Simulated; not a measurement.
The calculation's input:

```
crystal:
  lattice:
    - [3.7061792354, 0.0, 0.0]
    - [-1.8530896177, 3.2096453688, 0.0]
    - [0.0, 0.0, 22.8002039936]
  atoms:
    - { symbol: Pt, position: [0.0, 0.0, 0.2554824071] }
    - { symbol: Se, position: [0.3333333333, 0.6666666667, 0.313598159] }
    - { symbol: Se, position: [0.6666666667, 0.3333333333, 0.1973666552] }
    - { symbol: Pt, position: [0.0, 1.0, 0.5212739763] }
    - { symbol: Se, position: [0.3333333333, 1.6666666667, 0.5793897281] }
    - { symbol: Se, position: [0.6666666667, 1.3333333333, 0.4631582244] }
basis:
  ecutwfc: 420
kpoints:
  mp_grid: { grid: [9, 9, 1] }
hamiltonian:
  xc: pbe
  dispersion: d3bj
scf:
  occupations: { method: gaussian, width: 0.05 }
output:
  forces: true
  eigenvalues: true
  write_density: true
  write_potential: true
  elf: true
  volumetric_format: npy
efield:
  axis: 3
  dipole_correction: true
  ramp_width: 0.04
```

Launched as:

```sh
dft run input.yaml --threads 1 --pin off --max-ram 3072MiB --backend cpu --events-out ev --progress --plain --runs-dir out
```

These are results of an electronic-structure code, DFT PBE+D3(BJ), scalar-relativistic, plane waves, PAW, not measurements.

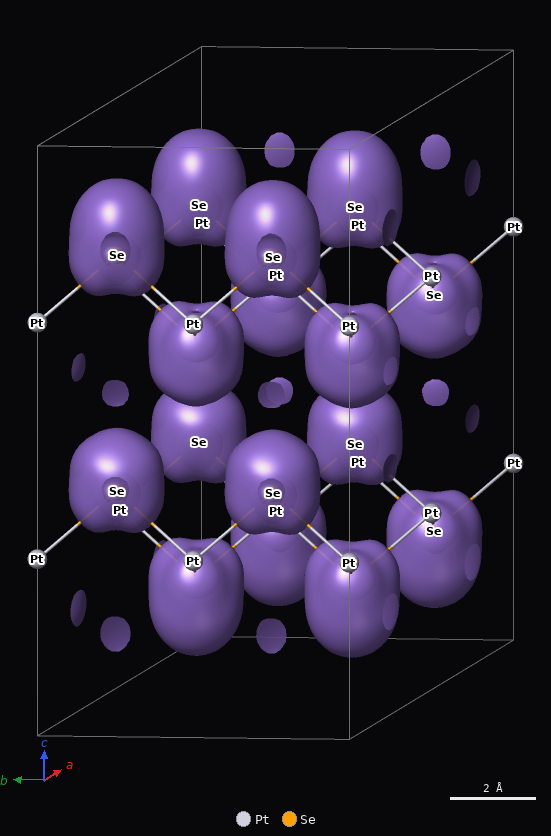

PtSe2 (slab). Isosurface of the ELF at 0.65 (purple), seen at an oblique angle. Core shells and regions of very low density are left out. Sticks mark near contacts.

Q: What do the ELF domains correspond to?

A: The surface consists of four regions wrapped around Se (the valence shell of each), counted in one cell of 6 atoms. Counts are for one cell; the picture repeats the cell along the surface.

Values along the shortest contacts:
Pt–Se (2.52 Å): the ELF is about 0.50 at the midpoint.

Cost: the PBE+D3(BJ) single point behind this (6 atoms in its input) took 20 s (wall time) on one thread of Arm Neoverse V2, with a peak memory of 0.49 GiB. The host was shared, and the program was a development build.
